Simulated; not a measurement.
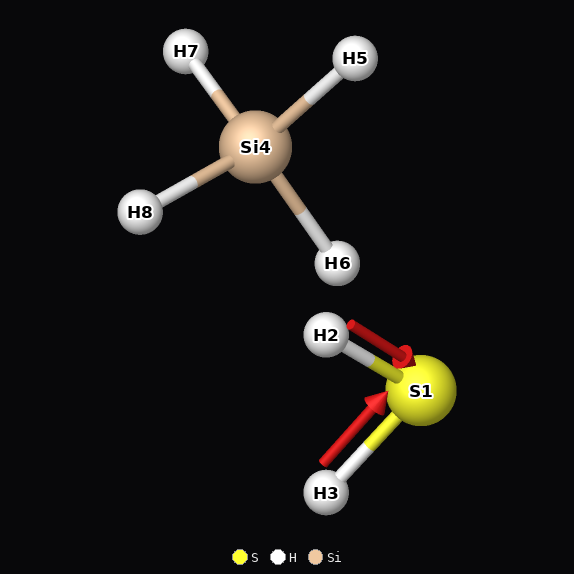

The arrows show one normal mode. Harmonic vibrations computed with RKS PBE0-D4/def2-TZVP at a stationary point of the same level.

**Describe the motion.**

Mostly in-phase stretching of 2 S–H bonds.

**At what wavenumber does it lie?**

2724 cm⁻¹; it is mode 17 of 18 counted from the lowest.

Timing: the PBE0-D4/def2-TZVP vibrational analysis behind this (8 atoms in its input) needed 44 s on 2 threads of Arm Neoverse V1. The host was shared, and the program was a development build.
